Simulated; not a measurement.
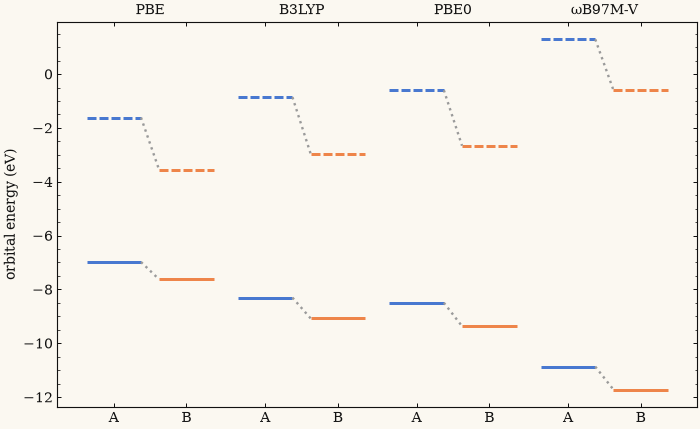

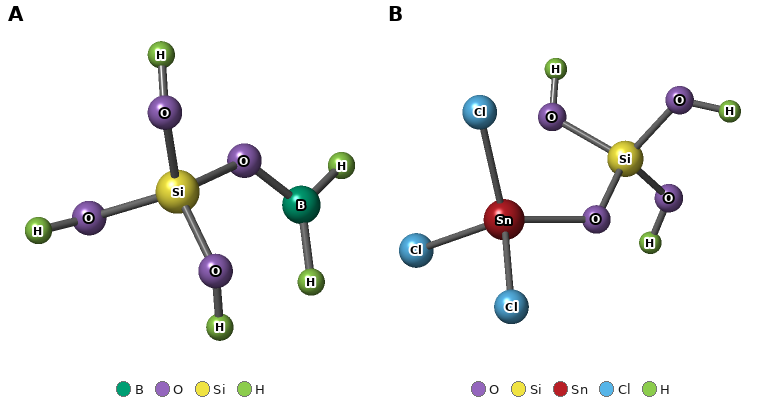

One change: A, BSiH₅O₄ (SMILES BO[Si](O)(O)O), becomes B, SnSiH₃O₄Cl₃ (SMILES O[Si](O)(O)[O][Sn]([Cl])([Cl])[Cl]). BH₂ on O is replaced by SnCl₃ (bound through Sn). HOMO (solid) and LUMO (dashed) computed in def2-TZVPP at PBE0-D4/def2-TZVP geometries, both minima by their frequencies, gas phase. Empty levels above zero depend strongly on the basis.

Q: What does the change do to HOMO and LUMO?

A: PBE: the HOMO falls by 0.65 eV, the LUMO falls by 1.95 eV, and the separation goes from 5.37 to 4.07 eV. B3LYP: the HOMO falls by 0.77 eV, the LUMO falls by 2.10 eV, and the separation goes from 7.45 to 6.12 eV. PBE0: the HOMO falls by 0.87 eV, the LUMO falls by 2.06 eV, and the separation goes from 7.90 to 6.71 eV. ωB97M-V: the HOMO falls by 0.85 eV, the LUMO falls by 1.89 eV, and the separation goes from 12.16 to 11.13 eV.

Q: Do the functionals agree on the effect?

A: They agree on the direction for both levels; the HOMO shift lies between −0.87 and −0.65 eV and the LUMO shift between −2.10 and −1.89 eV, while the separations themselves differ by up to 7.1 eV between functionals.

Known limits of this run: core potentials past krypton; spin-orbit coupling is left out, and with Sn it can shift these values; one conformer of each flexible molecule.
